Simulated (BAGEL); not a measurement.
**FCI/STO-3G (density fitting with cc-pvqz-jkfit) run of SiF3 (trifluorosilyl)**

What is the vertical electron affinity of SiF3 (trifluorosilyl) at FCI/STO-3G (density fitting with cc-pvqz-jkfit)? 

The results are computed with BAGEL 1.2.2.

2 further runs of the same task are left out: 2 set aside as unsound or not needed.

### 1 The structure to begin with

The species is SiF3 (4 atoms), meant as a doublet with charge 0. SMILES: `F[Si](F)F`. The coordinates come from a PBE0-D4/def2-TZVP relaxation.

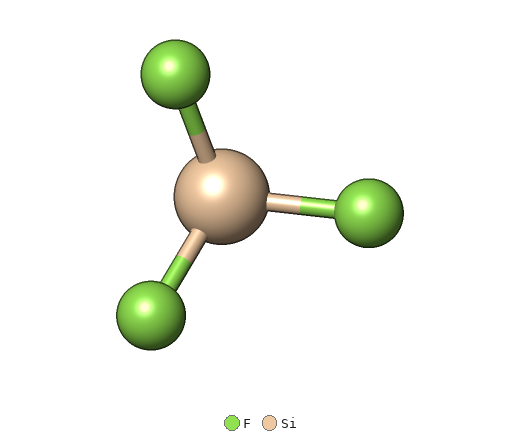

Viewed from a chosen angle; fluorine green, silicon light orange.

### 2 The energy at FCI/STO-3G (density fitting with cc-pvqz-jkfit)

File job.json:

```json
{ "bagel" : [

{
  "title" : "molecule",
  "basis" : "sto-3g",
  "df_basis" : "cc-pvqz-jkfit",
  "angstrom" : true,
  "geometry" : [
    { "atom" : "F", "xyz" : [    0.784850,   -0.507040,    1.151700 ] },
    { "atom" : "Si", "xyz" : [   -0.282750,    0.213060,    0.234280 ] },
    { "atom" : "F", "xyz" : [   -0.994260,   -0.892250,   -0.644340 ] },
    { "atom" : "F", "xyz" : [    0.492160,    1.186230,   -0.741640 ] }
  ]
},
{ "title" : "hf", "charge" : 1 },
{ "title" : "fci", "nstate" : 1, "ncore" : 8, "nspin" : 1 }

]}
```

The run is started by

```
BAGEL_NUM_THREADS=1 BAGEL job.json > job.out
```

The program printed:

```text
* using 1 threads per process

  ===============================================================
  ===============================================================

  *** Geometry ***

  { "atom" : "F", "xyz" : [      1.483152,     -0.958167,      2.176398 ] },
  { "atom" : "Si", "xyz" : [     -0.534320,      0.402625,      0.442725 ] },
  { "atom" : "F", "xyz" : [     -1.878879,     -1.686108,     -1.217626 ] },
  { "atom" : "F", "xyz" : [      0.930048,      2.241650,     -1.401496 ] },

  Number of auxiliary basis functions:      466

  Since a DF basis is specified, we compute 2- and 3-index integrals:
    o Being stored without compression. Storage requirement is 0.002 GB

  Number of basis functions:       24
  Number of electrons      :       41

    * METHOD: MOLECULE                             0.09

  *** RHF ***

  === Nuclear Repulsion ===
   176.7984512233

      * DIIS with orbital gradients will be used.

  === RHF iteration (sto-3g) ===
      0       -579.30429889          0.02794785           0.01
      1       -579.46940451          0.00984007           0.01
      2       -579.48483981          0.00138278           0.01
      3       -579.48567705          0.00026140           0.01
      4       -579.48570213          0.00005938           0.01
      5       -579.48570327          0.00001145           0.01
      6       -579.48570333          0.00000298           0.01
      7       -579.48570334          0.00000100           0.01
      8       -579.48570334          0.00000010           0.01
      9       -579.48570334          0.00000002           0.01
     10       -579.48570334          0.00000001           0.01
    * SCF iteration converged.

    * Permanent dipole moment:
           (    0.950642,    -0.716237,    -0.787614) a.u.

    * METHOD: HF                                   0.12

  ---------------------------
        FCI calculation
  ---------------------------

  Performs exactly the same way as Knowles & Handy 1984 CPL

  o alpha-beta strings
      length:          2380
  o size of the space
      determinant space:  1019200
      spin-adapted space: 495040

  o single displacement lists (alpha)
      length:         29120
  o single displacement lists (beta)
      length:        109200

     guess   0:   closed 111111111111....     open ............1...

  === FCI iteration ===

      0  0      -579.71205074     4.22e-04      4.10
      1  0      -579.79485190     2.19e-04      2.90
      2  0      -579.81351442     1.12e-04      2.93
      3  0      -579.81694662     5.67e-05      2.87
      4  0      -579.81775245     2.98e-05      2.80
      5  0      -579.81796159     1.46e-05      2.85
      6  0      -579.81800953     6.89e-06      2.85
      7  0      -579.81802063     3.89e-06      2.92
      8  0      -579.81802341     1.87e-06      2.86
      9  0      -579.81802414     9.12e-07      2.86
     10  0      -579.81802433     4.62e-07      2.89
     11  0      -579.81802438     2.26e-07      2.87
     12  0      -579.81802439     1.12e-07      2.90
     13  0      -579.81802439     5.75e-08      2.88
     14  0      -579.81802439     2.84e-08      2.87
     15  0      -579.81802439     1.34e-08      2.90
     16  0      -579.81802439     6.28e-09      2.87
     17  0      -579.81802439     2.84e-09      2.89
     18  0      -579.81802439     1.29e-09      2.88
     19  0      -579.81802439     6.26e-10      2.88
    ** throwing out 1 trial vectors **
     20  0      -579.81802439     2.96e-10      2.94
    ** throwing out 1 trial vectors **
     21  0      -579.81802439     1.44e-10      2.93
    ** throwing out 1 trial vectors **
     22  0 *    -579.81802439     7.24e-11      2.71

     * ci vector, state   0, <S^2> = 0.7500
       222222222222a...    -0.9615239546
       22222222222ba.a.     0.0517032934
       2222222222b2a..a     0.0516985419

    * METHOD: FCI                                 68.09

  ===============================================================
```

Wall time 69 s (1 thread of Intel Xeon 6975P-C (Granite Rapids), shared host); peak memory 2.5 GiB.

### 3 The singlet anion at the same level

File fci.json:

```json
{ "bagel" : [

{
  "title" : "molecule",
  "basis" : "sto-3g",
  "df_basis" : "cc-pvqz-jkfit",
  "angstrom" : true,
  "geometry" : [
    { "atom" : "F", "xyz" : [    0.784850,   -0.507040,    1.151700 ] },
    { "atom" : "Si", "xyz" : [   -0.282750,    0.213060,    0.234280 ] },
    { "atom" : "F", "xyz" : [   -0.994260,   -0.892250,   -0.644340 ] },
    { "atom" : "F", "xyz" : [    0.492160,    1.186230,   -0.741640 ] }
  ]
},
{ "title" : "hf", "charge" : -1 },
{ "title" : "fci", "nstate" : 1, "charge" : -1, "ncore" : 8 }

]}
```

The run is started by

```
BAGEL_NUM_THREADS=1 BAGEL fci.json > fci.out
```

The program printed:

```text
* using 1 threads per process

  ===============================================================
  ===============================================================

  *** Geometry ***

  { "atom" : "F", "xyz" : [      1.483152,     -0.958167,      2.176398 ] },
  { "atom" : "Si", "xyz" : [     -0.534320,      0.402625,      0.442725 ] },
  { "atom" : "F", "xyz" : [     -1.878879,     -1.686108,     -1.217626 ] },
  { "atom" : "F", "xyz" : [      0.930048,      2.241650,     -1.401496 ] },

  Number of auxiliary basis functions:      466

  Since a DF basis is specified, we compute 2- and 3-index integrals:
    o Being stored without compression. Storage requirement is 0.002 GB

  Number of basis functions:       24
  Number of electrons      :       41

    * METHOD: MOLECULE                             0.09

  *** RHF ***

  === Nuclear Repulsion ===
   176.7984512233

      * DIIS with orbital gradients will be used.

  === RHF iteration (sto-3g) ===
      0       -579.46085911          0.01627092           0.01
      1       -579.52972963          0.00270422           0.01
      2       -579.53319804          0.00103796           0.01
      3       -579.53401186          0.00015149           0.01
      4       -579.53403125          0.00002907           0.01
      5       -579.53403173          0.00000417           0.01
      6       -579.53403174          0.00000050           0.01
      7       -579.53403174          0.00000005           0.01
      8       -579.53403174          0.00000001           0.01
    * SCF iteration converged.

    * Permanent dipole moment:
           (   -0.372166,     0.280760,     0.308596) a.u.

    * METHOD: HF                                   0.10

  ---------------------------
        FCI calculation
  ---------------------------

  Performs exactly the same way as Knowles & Handy 1984 CPL

  o alpha-beta strings
      length:          1120
  o size of the space
      determinant space:  313600
      spin-adapted space: 95200

  o single displacement lists (alpha)
      length:         29120
  o single displacement lists (beta)
      length:         29120

     guess   0:   closed 1111111111111...     open ................

  === FCI iteration ===

      0  0      -579.53403174     6.33e-04      1.06
      1  0      -579.59531850     2.75e-04      0.90
      2  0      -579.60346339     1.22e-04      0.94
      3  0      -579.60468206     5.67e-05      0.88
      4  0      -579.60490419     2.48e-05      0.90
      5  0      -579.60494305     1.04e-05      0.87
      6  0      -579.60494971     3.74e-06      0.89
      7  0      -579.60495082     1.34e-06      0.88
      8  0      -579.60495095     6.43e-07      0.87
      9  0      -579.60495098     2.27e-07      0.90
     10  0      -579.60495098     9.41e-08      0.86
     11  0      -579.60495098     3.56e-08      0.89
     12  0      -579.60495098     1.32e-08      0.88
     13  0      -579.60495098     4.95e-09      0.85
     14  0      -579.60495098     2.05e-09      0.87
     15  0      -579.60495098     9.10e-10      0.88
     16  0      -579.60495098     3.65e-10      0.86
     17  0      -579.60495098     1.32e-10      0.85
     18  0 *    -579.60495098     4.50e-11      0.87

     * ci vector, state   0, <S^2> = 0.0000
       2222222222222...     0.9754848053
       222222222222..2.    -0.0596876007
       222222222222...2    -0.0596770910

    * METHOD: FCI                                 17.11

  ===============================================================
```

Wall time 18 s (1 thread of Intel Xeon 6975P-C (Granite Rapids), shared host); peak memory 0.78 GiB.

### 4 Results

Level: FCI/STO-3G (density fitting with cc-pvqz-jkfit), 8 core orbitals frozen.

| quantity | value |
| --- | --- |
| doublet SiF3: total energy | -579.81802 Eh |
| singlet anion: total energy | -579.60495 Eh |
| vertical electron affinity (to the singlet anion) | -5.798 eV |

What this shows: The anion lies 5.80 eV (559 kJ/mol) above the neutral: the electron isn't bound at this level, and such a value depends on the basis. Without diffuse functions anions come out too high. In a minimal basis such a difference can be off by several eV, whatever the method.
